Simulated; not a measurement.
# Os-Re-Os stack of (111) layers: phonons along a line and the smearing, part 2 of 2

Aim: see how the phonons of Os-Re-Os stack of (111) layers along the first symmetry line respond to the electronic smearing. The first relaxation steps of the session are not shown, so no cell shown is the starting entry, unless a step says so.

DFT PBE, scalar-relativistic, plane waves, PAW.

So far. Step 4 (Phonons along a line: Fermi–Dirac smearing of 0.25 eV): Against step 3 (now smearing width 0.25 eV), the free energy moves by -83.4 meV an atom. Step 5 (Wavevectors along a line: Fermi–Dirac smearing of 0.04 …): Against step 3 (now smearing width 0.04 eV), the free energy moves by +12.2 meV an atom.

### Step 6. Phonons along a line: Methfessel–Paxton smearing of 0.2 eV

The smearing blurs the Fermi surface that screens the phonons; a Methfessel–Paxton width blurs it less than a thermal one.

input.yaml reads:

```yaml
crystal:
  lattice:
    - [2.7030601591, -2.8377e-06, 0.0]
    - [-1.351527622, 2.3409201846, 0.0]
    - [0.0, 0.0, 32.7808944788]
  atoms:
    - { symbol: Os, position: [0.0, 0.0, 0.1699865834] }
    - { symbol: Re, position: [0.3333333333, 0.6666666667, 0.2362725338] }
    - { symbol: Os, position: [0.6666666667, 0.3333333333, 0.3025584842] }
  periodic: [true, true, false]
kpoints:
  mp_grid: { grid: [18, 18, 1] }
hamiltonian:
  xc: pbe
scf:
  occupations: { method: methfessel_paxton, width: 0.2 }
output:
  eigenvalues: true
phonons:
  method: dfpt
  qpoints:
    - [0, 0, 0]
    - [0.166666667, 0.0, 0.0]
    - [0.333333333, 0.0, 0.0]
    - [0.5, 0.0, 0.0]
```

The run is started by

```bash
> dft run input.yaml --threads 4 --pin off --max-ram 8192MiB --backend cpu --events-out ev --progress --plain --runs-dir out
```

Numbers of over 12 decimals in the logs are rounded to 6 here.

What it wrote:

```text
[...]
Crystal: 3 atoms, lattice volume = 207.426 Å³
Basis set: ecut = 420 eV, 4123 PW (Γ), exchange–correlation on 40×40×450 points (8 copies of the dense FFT grid, shifted against one another)
Bands: 29, of which v1, the nominal top of the filled ones, is band 24 counted from 1 (23 counted from 0)
Symmetry: 12 space group operations
k-points: 37 of 324 (irreducible under 6 space group operations, time reversal used)
[...]
SCF iter   1: F=—  HF=-33635.054490 eV  |F-HF|=—  |Δ(HF+E_count)|=         —  Δρ=5.14e-3  dr2=2.52e-1  ethr=1.77e-3  ⟨swp⟩=14.2  Hψ=18180  notcnv=0  defer=1
[...]
SCF iter  10: F=-33635.040937 eV  HF=-33635.040937 eV  |F-HF|=3.64e-11  |Δ(HF+E_count)|=  9.82e-10  S|Δr|=    0.00e0  Δρ=5.35e-8  dr2=4.99e-12  ethr=1.00e-12  ⟨swp⟩=27.6  Hψ=12266  notcnv=0
SCF 1 converged in 10 iterations: F = -33635.040937 eV  dr2 = 4.99e-12
[...]
SCF converged after 10 iterations
Stability not checked: this state was not tested for a lower state beside it, because cold or Methfessel-Paxton smearing, or corrected tetrahedra, fill the levels in a way that the test cannot read (fill_not_monotonic; see scf.lower_state_search)
Free energy (F): -33635.040937 eV
[...]
Internal energy: -33635.051337 eV  (E = F + TS)
E sigma→0 (E₀):  -33635.043537 eV
Entropy (-TS):   0.010399 eV (3.466 meV/atom)
Fermi energy:    -5.174671 eV
[...]
--- Band table (eV; the first three rows and the last of 37) ---
  k-point 0: bands = [... 20 lower, -7.2701, -7.1776, -7.1776, -6.0510, -4.6912, -4.4322, -4.4322, -4.2752, ... 6 higher]
  k-point 1: bands = [... 20 lower, -7.2063, -7.1848, -7.0662, -6.2497, -5.0203, -4.6096, -4.5372, -4.1668, ... 6 higher]
  k-point 2: bands = [... 20 lower, -7.1612, -6.9442, -6.7373, -6.6442, -5.5742, -4.8646, -4.6487, -4.0750, ... 6 higher]
  k-point 36: bands = [... 20 lower, -7.5133, -7.5001, -5.0656, -5.0656, -3.4997, -3.4997, -2.2612, 1.8878, ... 6 higher]
  ° read free of the cell's end (the report's vacuum.weakly_bound_levels)
[...]
ASR residual: 3.710e-4 → 0.000e0 eV/Å²; symmetrization residual: 1.167e-4 eV/Å²
[...]
ASR residual per site (eV/Å²): 8.53e-5 3.71e-4 1.70e-4
  Γ frequencies (cm⁻¹): 0.00 0.00 0.00 83.03 83.03 130.24 130.24 150.53 195.95
[...]
--- Phonons (arbitrary-q DFPT): 4 explicit q-points ---
[...]
```

The job ended after 5 min (4 threads of AMD EPYC 9R45, shared host; peak memory 4 GiB).

Each wavevector solved by linear response. The frequency by |q| along the line; 7 of 9 lines:

| \|q\| along the line (Å⁻¹) | mode 1 (cm⁻¹) | mode 2 (cm⁻¹) | mode 3 (cm⁻¹) | mode 4 (cm⁻¹) | mode 5 (cm⁻¹) | mode 6 (cm⁻¹) | mode 7 (cm⁻¹) |
| --- | --- | --- | --- | --- | --- | --- | --- |
| 0.000 | 0 | 0 | 0 | 83.0 | 83.0 | 130 | 130 |
| 0.447 | 49.3 | 74.6 | 100 | 116 | 125 | 130 | 136 |
| 0.895 | 98.4 | 108 | 117 | 128 | 132 | 156 | 160 |
| 1.342 | 93.4 | 108 | 108 | 116 | 131 | 136 | 155 |

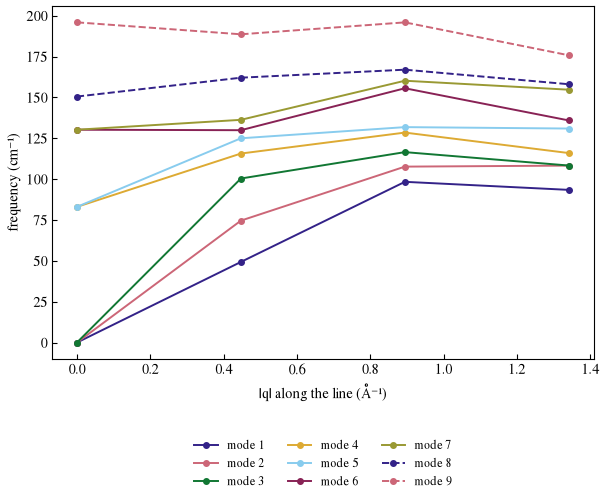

Frequency against |q| along the line.

Against step 3 (now occupations Methfessel-Paxton and smearing width 0.2 eV), the free energy moves by +15.4 meV an atom.

### Step 7. The lowest branch at each setting

Table of lowest frequency by |q| along the line:

| \|q\| along the line (Å⁻¹) | fermi dirac 0.1 eV, k 18x18x1 (cm⁻¹) | fermi dirac 0.25 eV, k 18x18x1 (cm⁻¹) | fermi dirac 0.04 eV, k 18x18x1 (cm⁻¹) | methfessel paxton 0.2 eV, k 18x18x1 (cm⁻¹) |
| --- | --- | --- | --- | --- |
| 0.000 | 0 | 0 | 0 | 0 |
| 0.447 | 49.1 | 47.9 | 49.5 | 49.3 |
| 0.895 | 97.6 | 94.5 | 98.6 | 98.4 |
| 1.342 | 92.5 | 95.4 | 95.0 | 93.4 |

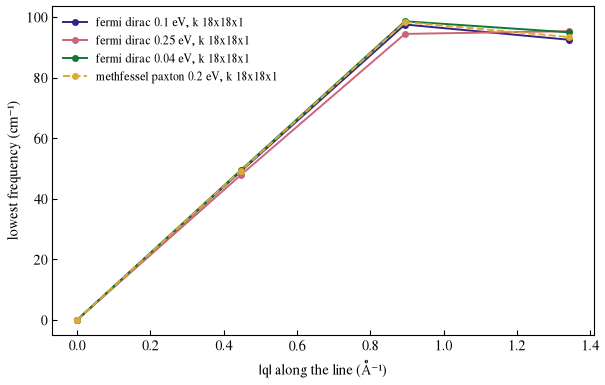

Lowest frequency, plotted against |q| along the line.

### Step 8. Outcome

| Property | Result |
| --- | --- |
| phonon run of the rows without a label of their own | PBE, k 18×18×1 |
| lowest branch at the last solved point, Fermi–Dirac 0.1 eV | 92.5 cm⁻¹ at \|q\| = 1.34 Å⁻¹ |
| lowest branch at the last solved point, Fermi–Dirac 0.25 eV | 95.4 cm⁻¹ at \|q\| = 1.34 Å⁻¹ |
| lowest branch at the last solved point, Fermi–Dirac 0.04 eV | 95.0 cm⁻¹ at \|q\| = 1.34 Å⁻¹ |
| lowest branch at the last solved point, Methfessel–Paxton 0.2 eV | 93.4 cm⁻¹ at \|q\| = 1.34 Å⁻¹ |

In words: No branch softens by more than 4 % of the top frequency as the smearing narrows, so no anomaly that hangs on the smearing shows at these points. The line holds 4 wavevectors, so a narrow dip between them would be missed. Between Fermi–Dirac 0.25 eV and Fermi–Dirac 0.04 eV the largest change, with modes counted by rank of frequency, is in mode 6 at |q| = 0 Å⁻¹, from 112 to 130 cm⁻¹. Where branches cross, a count by rank can hide a softening. At the narrowest width the k mesh may not resolve the Fermi surface, so part of the change can be mesh noise. Spin–orbit coupling, left out here, matters for Os and Re. The structure was built by hand as an ordered model, and its stability against other phases was not tested.

[Logs are printed without paths, hosts, clocks, repeated set-up lines and the standing remarks that a program may print on its own settings, such as how far it seeks lower states.]

[Hosts, paths, dates, database ids (printed as entryN), source tags and the programs' standing remarks are cut or masked in the printed files.]
